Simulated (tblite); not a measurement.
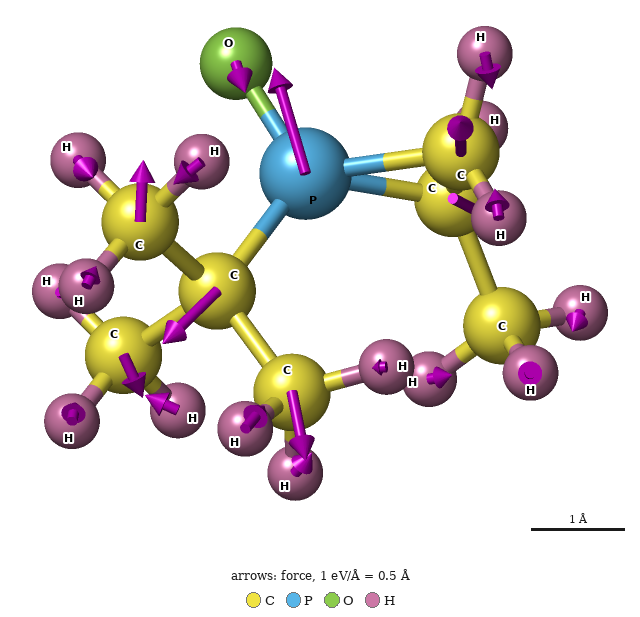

Starting geometry of C$_{7}$H$_{15}$OP with the computed forces as purple arrows. The picture is a ball-and-stick view, seen at a tilt.

Level of theory: GFN2-xTB geometry optimisation, gas phase in tblite. 

Q: Is this structure relaxed? If not, where do the atoms go?

A: It isn't relaxed: the largest force vector, on C atoms, is 2.48 eV/Å. The final displacements have little in common with the starting forces (cosine between the two patterns 0.20). An H atom moves most after the best rigid fit: 0.54 Å. By element the largest moves are H 0.54 Å, C 0.19 Å, O 0.16 Å, P 0.07 Å. Some distances before and after: C–P 1.792 → 1.867 Å, C–C 1.493 → 1.565 Å, C–P 1.771 → 1.820 Å, C–H 1.127 → 1.090 Å. Among the angles between lasting bonds that change: P–C–C 113.6° → 105.0°, C–C–P 123.3° → 131.4°, P–C–H 114.8° → 108.7°. Groups turn about C–C by about 35°, C–C by about 25°. The energy falls by 16.1 kcal/mol in 94 geometry steps.
